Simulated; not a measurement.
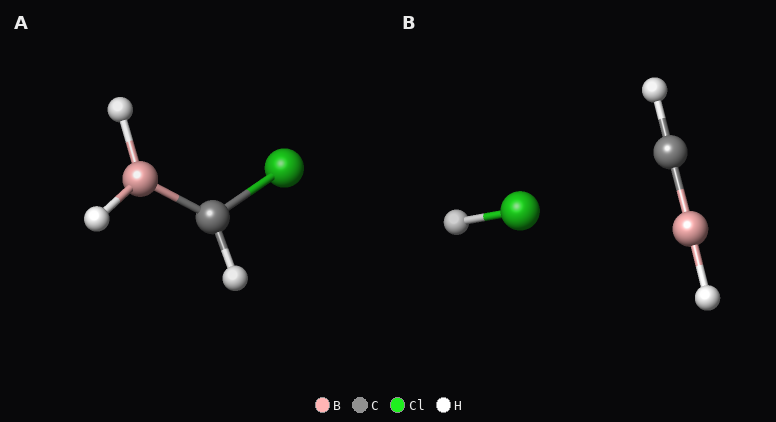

2 stationary structures of one formula. The species has charge −1 and is a spin singlet. Geometries: PBE0-D4/def2-TZVPD. Electronic energies: RHF-CCSD(T) (frozen core)/def2-TZVPPD, without zero-point energy. No frequency run is at hand to confirm each as a minimum.

**Which structure is the most stable?**

A is lowest (Cs); B lies 43.3 kcal/mol above it (Cs).

Of two timed runs behind this (CCSD(T)/def2-TZVPPD; inputs of 6 atoms), the shorter took 36 s of wall time and the longer 38 s, on 2 threads of Arm Neoverse V1. The hosts were shared with other jobs. The program was a development build.
